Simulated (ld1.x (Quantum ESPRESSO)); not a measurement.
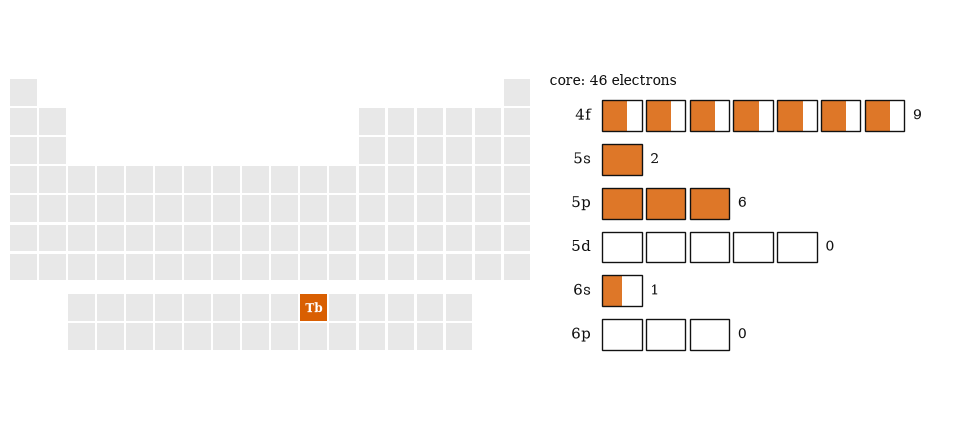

Left, the place of terbium in the periodic table; right, the valence shells of the reference configuration: a box for each of the 2l + 1 orbitals, shaded by the share of the shell that is filled, with the electron count at the right.

Run report: Tb, pseudopotential generation (part 1 of 2)

- system: terbium (Tb, Z = 65), core [Kr] 4d10, reference valence 4f9 5s2 5p6 5d0 6s1 6p0 (an ion of charge +1), valence charge 19.
- method: PAW potential, PBE, fully relativistic, made with ld1.x (Quantum ESPRESSO) 7.5

## Input
```
 &input
   title='Tb', zed=65., rel=2, dft='PBE', iswitch=3,
   config='[Xe] 4f9 5d0 6s1 6p0', rel_dist='average',
   nld=7, rlderiv=4.20, eminld=-6.0, emaxld=5.0, deld=0.02
 /
 &inputp
   pseudotype=3, lpaw=.true., tm=.true., lloc=-1, rcloc=1.70,
   nlcc=.true., new_core_ps=.true.,
   which_augfun='BESSEL', rmatch_augfun=0.90,
   file_pseudopw='Tb.UPF', file_wfcaegen='ae.wfc', file_wfcncgen='nc.wfc', file_beta='beta', file_chi='chi', file_wfcusgen='us.wfc'
 /
8
5S  1  0   2.00   0.00  2.05  2.30  0.0
6S  2  0   1.00   0.00  2.05  2.30  0.0
5P  2  1   6.00   0.00  1.50  1.60  0.0
6P  3  1   0.00   0.00  1.50  1.60  0.0
5D  3  2   0.00   0.00  2.90  3.85  0.0
5D  3  2   0.00  -0.20  2.90  3.85  0.0
4F  4  3   9.00   0.00  0.80  1.10  0.0
4F  4  3   0.00   2.00  0.80  1.10  0.0
 &test
   configts(1)='4f9 5s2 5p6 5d0 6s1 6p0'
 /
```

## Input of the test run
```
 &input
   title='Tb', zed=65., rel=2, dft='PBE', iswitch=2,
   config='[Xe] 4f9 5d0 6s1 6p0', rel_dist='average'
 /
 &test
   file_pseudo='Tb.UPF', nconf=8,
   configts(1)='4f9 5s2 5p6 5d0 6s1 6p0',
   configts(2)='4f9 5s2 5p6 5d0 6s2 6p0',
   configts(3)='4f9 5s2 5p6 5d0 6s0 6p0',
   configts(4)='4f8 5s2 5p6 5d0 6s0 6p0',
   configts(5)='4f9 5s2 5p6 5d1 6s0 6p0',
   configts(6)='4f9 5s2 5p6 5d0 6s1 6p1',
   configts(7)='4f7 5s2 5p6 5d0 6s0 6p0',
   configts(8)='4f10 5s2 5p6 5d0 6s0 6p0'
 /
```

Launched with:
```bash
ld1.x < Tb.in > Tb.out
```

## Log
```
     Program LD1 v.7.5
     --------------------------- All-electron run ----------------------------

     Tb
     dirac relativistic calculation

     atomic number is 65.00
     dft =PBE   lsd =0 sic =0 latt =0  beta=0.20 tr2=1.0E-14
     Exchange-correlation= PBE
                           (   1   4   3   4   0   0   0)
     mesh =1263 r(mesh) =  99.54529 a.u. xmin = -7.00 dx = 0.01250
     1 Ry =  13.60569312 eV, c = 137.03599908

     n l j   nl                  e(Ry)          e(Ha)          e(eV)
     Spin orbit split results
     1 0 0.5 1S 1( 2.00)     -3808.1322     -1904.0661    -51812.2774
     2 0 0.5 2S 1( 2.00)      -631.3169      -315.6585     -8589.5047
     2 1 0.5 2P 1( 2.00)      -599.9103      -299.9551     -8162.1949
     2 1 1.5 2P 1( 4.00)      -545.0341      -272.5171     -7415.5668
     3 0 0.5 3S 1( 2.00)      -140.3798       -70.1899     -1909.9650
     3 1 0.5 3P 1( 2.00)      -126.7362       -63.3681     -1724.3339
     3 1 1.5 3P 1( 4.00)      -115.4073       -57.7036     -1570.1958
     4 0 0.5 4S 1( 2.00)       -28.1752       -14.0876      -383.3425
     4 1 0.5 4P 1( 2.00)       -22.8313       -11.4157      -310.6363
     4 1 1.5 4P 1( 4.00)       -20.3100       -10.1550      -276.3314
     3 2 1.5 3D 1( 4.00)       -91.9279       -45.9639     -1250.7422
     3 2 2.5 3D 1( 6.00)       -89.4564       -44.7282     -1217.1164
     5 0 0.5 5S 1( 2.00)        -3.9551        -1.9776       -53.8123
     5 1 0.5 5P 1( 2.00)        -2.5223        -1.2611       -34.3172
     5 1 1.5 5P 1( 4.00)        -2.2004        -1.1002       -29.9384
     4 2 1.5 4D 1( 4.00)       -11.5173        -5.7587      -156.7015
     4 2 2.5 4D 1( 6.00)       -11.0620        -5.5310      -150.5065
     4 3 2.5 4F 1( 3.86)        -0.7211        -0.3605        -9.8107
     4 3 3.5 4F 1( 5.14)        -0.6633        -0.3317        -9.0252
     5 2 1.5 5D 1( 0.00)        -0.5226        -0.2613        -7.1106
     5 2 2.5 5D 1( 0.00)        -0.5038        -0.2519        -6.8552
     6 0 0.5 6S 1( 1.00)        -0.6422        -0.3211        -8.7372
     6 1 0.5 6P 1( 0.00)        -0.4159        -0.2079        -5.6580
     6 1 1.5 6P 1( 0.00)        -0.3890        -0.1945        -5.2925
     Averaged results
     1 0     1S 1( 2.00)     -3808.1322     -1904.0661    -51812.2774
     2 0     2S 1( 2.00)      -631.3169      -315.6585     -8589.5047
     2 1     2P 1( 6.00)      -563.3262      -281.6631     -7664.4429
     3 0     3S 1( 2.00)      -140.3798       -70.1899     -1909.9650
     3 1     3P 1( 6.00)      -119.1836       -59.5918     -1621.5752
     4 0     4S 1( 2.00)       -28.1752       -14.0876      -383.3425
     4 1     4P 1( 6.00)       -21.1504       -10.5752      -287.7664
     3 2     3D 1(10.00)       -90.4450       -45.2225     -1230.5667
     5 0     5S 1( 2.00)        -3.9551        -1.9776       -53.8123
     5 1     5P 1( 6.00)        -2.3077        -1.1539       -31.3980
     4 2     4D 1(10.00)       -11.2442        -5.6221      -152.9845
     4 3     4F 1( 9.00)        -0.6881        -0.3440        -9.3619
     5 2     5D 1( 0.00)        -0.5114        -0.2557        -6.9573
     6 0     6S 1( 1.00)        -0.6422        -0.3211        -8.7372
     6 1     6P 1( 0.00)        -0.3979        -0.1990        -5.4143

     final scf error:  5.2E-15 reached in  27 iterations

     Etot =  -23437.298361 Ry,  -11718.649180 Ha, -318880.689129 eV

     Ekin =   25636.584470 Ry,   12818.292235 Ha,  348803.501025 eV
     Encl =  -57671.471646 Ry,  -28835.735823 Ha, -784660.345166 eV
     Eh   =    9111.785766 Ry,    4555.892883 Ha,  123972.160932 eV
     Exc  =    -514.196951 Ry,    -257.098476 Ha,   -6996.005920 eV

     normalization and overlap integrals

     s(1S/1S) =  1.000000  <r> =   0.0215  <r2> =    0.0006  r(max) =   0.0136
     s(2S/2S) =  1.000000  <r> =   0.0909  <r2> =    0.0098  r(max) =   0.0772
     s(2P/2P) =  1.000000  <r> =   0.0759  <r2> =    0.0071  r(max) =   0.0586
     s(2P/2P) =  1.000000  <r> =   0.0828  <r2> =    0.0084  r(max) =   0.0648
     s(3S/3S) =  1.000000  <r> =   0.2389  <r2> =    0.0654  r(max) =   0.2205
     s(3P/3P) =  1.000000  <r> =   0.2286  <r2> =    0.0608  r(max) =   0.2071
     s(3P/3P) =  1.000000  <r> =   0.2418  <r2> =    0.0678  r(max) =   0.2205
     s(4S/4S) =  1.000000  <r> =   0.5414  <r2> =    0.3311  r(max) =   0.5031
     s(4P/4P) =  1.000000  <r> =   0.5528  <r2> =    0.3479  r(max) =   0.5095
     s(4P/4P) =  1.000000  <r> =   0.5829  <r2> =    0.3867  r(max) =   0.5356
     s(3D/3D) =  1.000000  <r> =   0.2141  <r2> =    0.0539  r(max) =   0.1739
     s(3D/3D) =  1.000000  <r> =   0.2182  <r2> =    0.0559  r(max) =   0.1783
     s(5S/5S) =  1.000000  <r> =   1.3273  <r2> =    1.9847  r(max) =   1.1772
     s(5P/5P) =  1.000000  <r> =   1.4990  <r2> =    2.5575  r(max) =   1.3010
     s(5P/5P) =  1.000000  <r> =   1.6022  <r2> =    2.9244  r(max) =   1.3677
     s(4D/4D) =  1.000000  <r> =   0.6177  <r2> =    0.4432  r(max) =   0.5423
     s(4D/4D) =  1.000000  <r> =   0.6284  <r2> =    0.4586  r(max) =   0.5491
     s(4F/4F) =  1.000000  <r> =   0.8922  <r2> =    1.0941  r(max) =   0.5561
     s(4F/4F) =  1.000000  <r> =   0.9120  <r2> =    1.1536  r(max) =   0.5561
     s(5D/5D) =  1.000000  <r> =   2.7557  <r2> =    9.1812  r(max) =   1.9900
     s(5D/5D) =  1.000000  <r> =   2.8372  <r2> =    9.7294  r(max) =   2.0660
     s(6S/6S) =  1.000000  <r> =   3.7645  <r2> =   15.9534  r(max) =   3.2809
     s(6P/6P) =  1.000000  <r> =   4.6952  <r2> =   24.8498  r(max) =   4.0577
     s(6P/6P) =  1.000000  <r> =   4.9451  <r2> =   27.5163  r(max) =   4.3194

     ------------------------ End of All-electron run ------------------------

     --------------------- Generating PAW atomic setup --------------------

      Generating local potential from pseudized AE potential:
      Matching radius rcloc =   1.7000

      Local pseudo, rcloc= 1.691 Estimated cut-off energy=     8.55 Ry

      Computing core charge for nlcc:

       r > 0.79 : true rho core
      Core charge pseudized with two Bessel functions
      Integrated core pseudo-charge :  26.63

     Fully relativistic calculation: |psi|^2

     Wfc 5S LC norm =  0.99973047 SC norm =  0.00026953 missing  0.00000000
     Speed at rcutus      0.448 a.u.,  v/c =  0.003272,  (v/c)^2 = -0.00001071

     Wfc 6S LC norm =  0.99996602 SC norm =  0.00003295 missing  0.00000103
     Speed at rcutus      0.479 a.u.,  v/c =  0.003497,  (v/c)^2 =  0.00001223

     Wfc 5P LC norm =  0.99978964 SC norm =  0.00021036 missing  0.00000000
     Speed at rcutus      1.089 a.u.,  v/c =  0.007949,  (v/c)^2 =  0.00006318

     Wfc 5P LC norm =  0.99981514 SC norm =  0.00018485 missing  0.00000001
     Speed at rcutus      1.214 a.u.,  v/c =  0.008856,  (v/c)^2 =  0.00007843

     Wfc 6P LC norm =  0.99997833 SC norm =  0.00002151 missing  0.00000015
     Speed at rcutus      0.204 a.u.,  v/c =  0.001488,  (v/c)^2 =  0.00000221

     Wfc 6P LC norm =  0.99998007 SC norm =  0.00001773 missing  0.00000220
     Speed at rcutus      0.285 a.u.,  v/c =  0.002079,  (v/c)^2 =  0.00000432

     Wfc 5D LC norm =  0.99993693 SC norm =  0.00006305 missing  0.00000002
     Speed at rcutus      0.229 a.u.,  v/c =  0.001670,  (v/c)^2 =  0.00000279

     Wfc 5D LC norm =  0.99994072 SC norm =  0.00005823 missing  0.00000104
     Speed at rcutus      0.242 a.u.,  v/c =  0.001766,  (v/c)^2 =  0.00000312

     Wfc 4F LC norm =  0.99946290 SC norm =  0.00053710 missing  0.00000000
     Speed at rcutus      2.115 a.u.,  v/c =  0.015430,  (v/c)^2 =  0.00023810

     Wfc 4F LC norm =  0.99947612 SC norm =  0.00052386 missing  0.00000002
     Speed at rcutus      2.134 a.u.,  v/c =  0.015574,  (v/c)^2 =  0.00024255
      Wfc-us  5S rcutus= 2.283  Estimated cut-off energy=    10.75 Ry
      Wfc-us  6S rcutus= 2.283  Estimated cut-off energy=    21.89 Ry
      Wfc-us  5P rcutus= 1.609  Estimated cut-off energy=    30.55 Ry
      Wfc-us  5P rcutus= 1.609  Estimated cut-off energy=    30.09 Ry
      Wfc-us  6P rcutus= 1.609  Estimated cut-off energy=    36.98 Ry
      Wfc-us  6P rcutus= 1.609  Estimated cut-off energy=    34.49 Ry
      Wfc-us  5D rcutus= 3.860  Estimated cut-off energy=     7.87 Ry
      Wfc-us  5D rcutus= 3.860  Estimated cut-off energy=     7.84 Ry
      Wfc-us  5D rcutus= 3.860  Estimated cut-off energy=    12.70 Ry
      Wfc-us  5D rcutus= 3.860  Estimated cut-off energy=    12.14 Ry
      Wfc-us  4F rcutus= 1.106  Estimated cut-off energy=   128.73 Ry
      Wfc-us  4F rcutus= 1.106  Estimated cut-off energy=   128.61 Ry
      Wfc-us  4F rcutus= 1.106  Estimated cut-off energy=   180.04 Ry
      Wfc-us  4F rcutus= 1.106  Estimated cut-off energy=   176.04 Ry

     Required augmentation: BESSEL   radius:    0.900000
     Suggested rho cutoff for augmentation: 188.60 Ry

     Estimated PAW energy = -730.781108 Ryd

     The PAW screened D coefficients
     6.76854     4.93572     0.00000     0.00000     0.00000     0.00000
     0.00000     0.00000     0.00000     0.00000     0.00000     0.00000
     0.00000     0.00000
     4.93572     3.00588     0.00000     0.00000     0.00000     0.00000
     0.00000     0.00000     0.00000     0.00000     0.00000     0.00000
     0.00000     0.00000
     0.00000     0.00000     2.36690     0.00000     0.65720     0.00000
     0.00000     0.00000     0.00000     0.00000     0.00000     0.00000
     0.00000     0.00000
     0.00000     0.00000     0.00000     2.21835     0.00000     0.64096
     0.00000     0.00000     0.00000     0.00000     0.00000     0.00000
     0.00000     0.00000
     0.00000     0.00000     0.65720     0.00000     0.18442     0.00000
     0.00000     0.00000     0.00000     0.00000     0.00000     0.00000
     0.00000     0.00000
     0.00000     0.00000     0.00000     0.64096     0.00000     0.18645
     0.00000     0.00000     0.00000     0.00000     0.00000     0.00000
     0.00000     0.00000
     0.00000     0.00000     0.00000     0.00000     0.00000     0.00000
    -0.23028     0.00000    -0.05424     0.00000     0.00000     0.00000
     0.00000     0.00000
     0.00000     0.00000     0.00000     0.00000     0.00000     0.00000
     0.00000    -0.20078     0.00000    -0.06276     0.00000     0.00000
     0.00000     0.00000
     0.00000     0.00000     0.00000     0.00000     0.00000     0.00000
    -0.05424     0.00000    -0.00378     0.00000     0.00000     0.00000
     0.00000     0.00000
     0.00000     0.00000     0.00000     0.00000     0.00000     0.00000
     0.00000    -0.06276     0.00000    -0.01339     0.00000     0.00000
     0.00000     0.00000
     0.00000     0.00000     0.00000     0.00000     0.00000     0.00000
     0.00000     0.00000     0.00000     0.00000    -5.89988     0.00000
    -3.34322     0.00000
     0.00000     0.00000     0.00000     0.00000     0.00000     0.00000
     0.00000     0.00000     0.00000     0.00000     0.00000    -5.81075
     0.00000    -3.27502
     0.00000     0.00000     0.00000     0.00000     0.00000     0.00000
     0.00000     0.00000     0.00000     0.00000    -3.34322     0.00000
    -2.10330     0.00000
     0.00000     0.00000     0.00000     0.00000     0.00000     0.00000
     0.00000     0.00000     0.00000     0.00000     0.00000    -3.27502
     0.00000    -1.99851

     The PAW descreened D coefficients (US)
    -0.34682    -2.34424     0.00000     0.00000     0.00000     0.00000
     0.00000     0.00000     0.00000     0.00000     0.00000     0.00000
     0.00000     0.00000
    -2.34424    -2.09629     0.00000     0.00000     0.00000     0.00000
     0.00000     0.00000     0.00000     0.00000     0.00000     0.00000
     0.00000     0.00000
     0.00000     0.00000    -1.45395     0.00000    -0.41697     0.00000
     0.00000     0.00000     0.00000     0.00000     0.00000     0.00000
     0.00000     0.00000
     0.00000     0.00000     0.00000    -1.03336     0.00000    -0.31069
     0.00000     0.00000     0.00000     0.00000     0.00000     0.00000
     0.00000     0.00000
     0.00000     0.00000    -0.41697     0.00000    -0.11939     0.00000
     0.00000     0.00000     0.00000     0.00000     0.00000     0.00000
     0.00000     0.00000
     0.00000     0.00000     0.00000    -0.31069     0.00000    -0.09291
     0.00000     0.00000     0.00000     0.00000     0.00000     0.00000
     0.00000     0.00000
     0.00000     0.00000     0.00000     0.00000     0.00000     0.00000
     8.37341     0.00000     3.95173     0.00000     0.00000     0.00000
     0.00000     0.00000
     0.00000     0.00000     0.00000     0.00000     0.00000     0.00000
     0.00000     7.71306     0.00000     4.18326     0.00000     0.00000
     0.00000     0.00000
     0.00000     0.00000     0.00000     0.00000     0.00000     0.00000
     3.95173     0.00000     1.41707     0.00000     0.00000     0.00000
     0.00000     0.00000
     0.00000     0.00000     0.00000     0.00000     0.00000     0.00000
     0.00000     4.18326     0.00000     2.12972     0.00000     0.00000
     0.00000     0.00000
     0.00000     0.00000     0.00000     0.00000     0.00000     0.00000
     0.00000     0.00000     0.00000     0.00000    -0.70889     0.00000
    -0.02976     0.00000
     0.00000     0.00000     0.00000     0.00000     0.00000     0.00000
     0.00000     0.00000     0.00000     0.00000     0.00000    -0.77499
     0.00000     0.00676
     0.00000     0.00000     0.00000     0.00000     0.00000     0.00000
     0.00000     0.00000     0.00000     0.00000    -0.02976     0.00000
     0.03849     0.00000
     0.00000     0.00000     0.00000     0.00000     0.00000     0.00000
     0.00000     0.00000     0.00000     0.00000     0.00000     0.00676
     0.00000     0.16526

     ------------------- End of pseudopotential generation -------------------
```

(Continued in part 2.) Outcome of the run: generated; ld1.x warns of wrong node counts.

Time and hardware: the calculation behind this took 2.5 s of wall time on one thread (processor not recorded).
